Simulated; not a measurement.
**C12H22N2O4V (V(en)(acac)2) (quartet): density, localisation and related maps**

Input

```
crystal:
  periodic: [false, false, false]
  atoms:
    - {symbol: V, position_ang: [0.075965, 0.001177, 0.072107]}
    - {symbol: N, position_ang: [0.270870, 0.044807, 2.269372]}
    - {symbol: C, position_ang: [1.660157, -0.318865, 2.600213]}
    - {symbol: C, position_ang: [2.612851, 0.380352, 1.628214]}
    - {symbol: N, position_ang: [2.275663, -0.010204, 0.247803]}
    - {symbol: H, position_ang: [0.024185, 0.983657, 2.613143]}
    - {symbol: H, position_ang: [-0.401790, -0.621465, 2.668926]}
    - {symbol: H, position_ang: [1.945436, -0.077117, 3.649551]}
    - {symbol: H, position_ang: [1.747469, -1.418081, 2.473671]}
    - {symbol: H, position_ang: [2.469681, 1.478686, 1.699257]}
    - {symbol: H, position_ang: [3.668260, 0.159345, 1.907928]}
    - {symbol: H, position_ang: [2.629494, -0.948469, 0.013713]}
    - {symbol: H, position_ang: [2.661180, 0.649982, -0.438842]}
    - {symbol: O, position_ang: [-1.897523, 0.069747, 0.255745]}
    - {symbol: C, position_ang: [-2.603253, 1.133387, 0.449505]}
    - {symbol: C, position_ang: [-4.092708, 0.903068, 0.584807]}
    - {symbol: C, position_ang: [-2.086894, 2.450981, 0.537732]}
    - {symbol: C, position_ang: [-0.730750, 2.823149, 0.371872]}
    - {symbol: C, position_ang: [-0.335173, 4.282801, 0.433997]}
    - {symbol: O, position_ang: [0.233533, 1.992616, 0.139990]}
    - {symbol: H, position_ang: [-4.646619, 1.817997, 0.869605]}
    - {symbol: H, position_ang: [-4.501782, 0.526469, -0.378034]}
    - {symbol: H, position_ang: [-4.283444, 0.107658, 1.335926]}
    - {symbol: H, position_ang: [-2.809826, 3.260305, 0.714949]}
    - {symbol: H, position_ang: [-1.167301, 4.939863, 0.752631]}
    - {symbol: H, position_ang: [0.015928, 4.619346, -0.566382]}
    - {symbol: H, position_ang: [0.522015, 4.417832, 1.128170]}
    - {symbol: O, position_ang: [0.170769, -1.986363, 0.256287]}
    - {symbol: C, position_ang: [0.399508, -2.827871, -0.698965]}
    - {symbol: C, position_ang: [0.479814, -4.281243, -0.284058]}
    - {symbol: C, position_ang: [0.545756, -2.473031, -2.061965]}
    - {symbol: C, position_ang: [0.438989, -1.163686, -2.595111]}
    - {symbol: C, position_ang: [0.555362, -0.952420, -4.088944]}
    - {symbol: O, position_ang: [0.240459, -0.092762, -1.902077]}
    - {symbol: H, position_ang: [0.794899, -4.947044, -1.110587]}
    - {symbol: H, position_ang: [1.184984, -4.397727, 0.566841]}
    - {symbol: H, position_ang: [-0.513285, -4.622020, 0.083342]}
    - {symbol: H, position_ang: [0.722659, -3.290470, -2.775741]}
    - {symbol: H, position_ang: [0.836789, -1.872975, -4.634409]}
    - {symbol: H, position_ang: [1.300999, -0.157260, -4.299578]}
    - {symbol: H, position_ang: [-0.413325, -0.584173, -4.490595]}
basis:
  gaussian: {orbitals: def2-TZVP, fitting: {mean_field: def2-universal-jkfit}, initial_orbitals: start.molden}
magnetization: {spin_polarized: true, initial_magnetization: 3}
hamiltonian: {xc: pbe0, dispersion: d4}
scf: {omitted_lower_state_checks: [starts]}
output: {orbitals: {seedname: orbitals}}
```

Run with:

```sh
dft run in.yaml --threads 2 --pin off --events-out ev --progress --plain --max-ram 32768MiB --backend cuda --devices 0, --max-vram 18GiB
```

Geometry: PBE-D4/def2-SVP.

All numbers below come from UKS PBE0-D4/def2-TZVP.

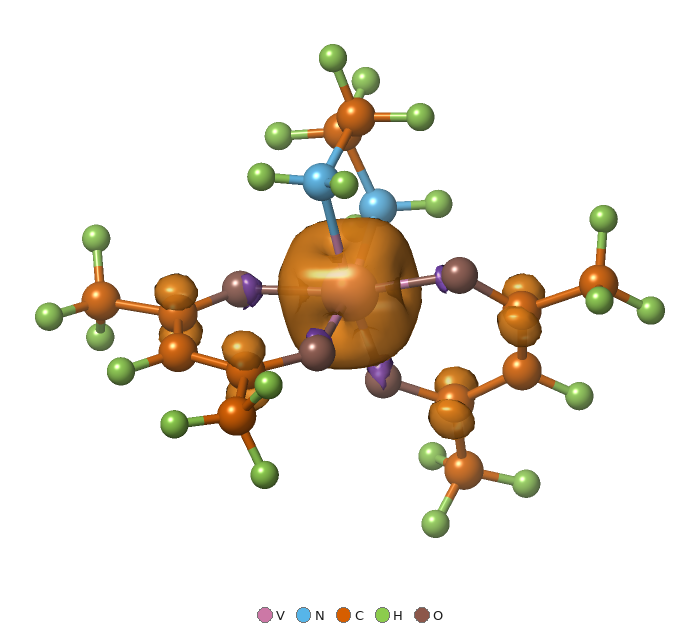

Figure 1. Isosurfaces of the spin density (α minus β) at +0.05 (orange) and −0.05 e/Å³ (purple), seen at an oblique angle.

**Where is the unpaired spin?**

The unpaired spin (3 electrons) lies mostly on V1 (about 2.4), C15 (about 0.1), C32 (about 0.1), C18 (about 0.1) and C29 (about 0.1), in electrons by Hirshfeld's partition.

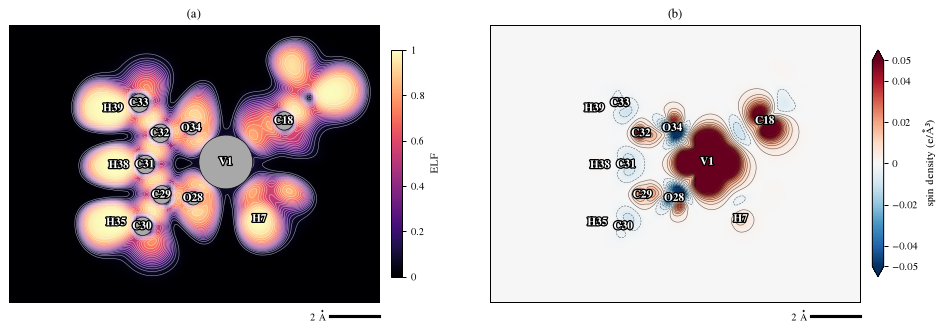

Figure 2. (a) ELF; (b) spin density (α minus β) on the plane of atoms C29, C31 and C32. Grey discs cover the atomic cores in the ELF map.

**Describe what can be read from this map.**

- Atoms in the plane: V, H, C and O.
- C–O (1.29 Å): the ELF peaks at about 0.85 between the atoms: a polar covalent bond.
- C–C (1.42 Å): the ELF peaks at about 0.95 between the atoms; localised, covalent bonding.
- V–O (2.00 Å): the ELF peaks at about 0.90 in the valence shell of O, 0.6 Å from its nucleus, and is about 0.10 at the midpoint.
- C–C (1.51 Å): the ELF peaks at about 0.95 between the atoms (a covalent bond).

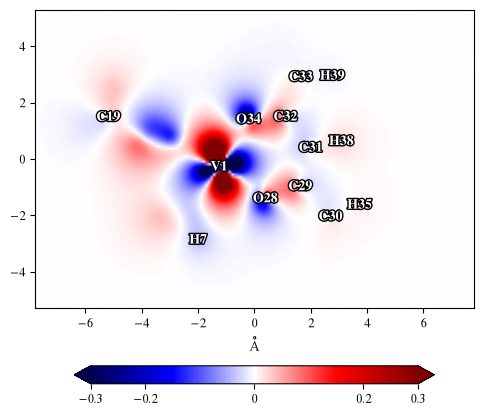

Figure 3. The HOMO−1 (α) on the plane of atoms C30, C29 and C31 (values in Å⁻³ᐟ²; the overall sign is arbitrary).

**What is the character of this orbital?**

Its weight (Hirshfeld) is mainly on V1 (about 75 %). Its energy is −3.74 eV.

Run time: the PBE0-D4/def2-TZVP single point behind this (41 atoms in its input) took 19 s of wall time on one NVIDIA H100 GPU, with 2 threads of AMD EPYC 7R13. The host and GPU were shared with other jobs. The program was a development build.
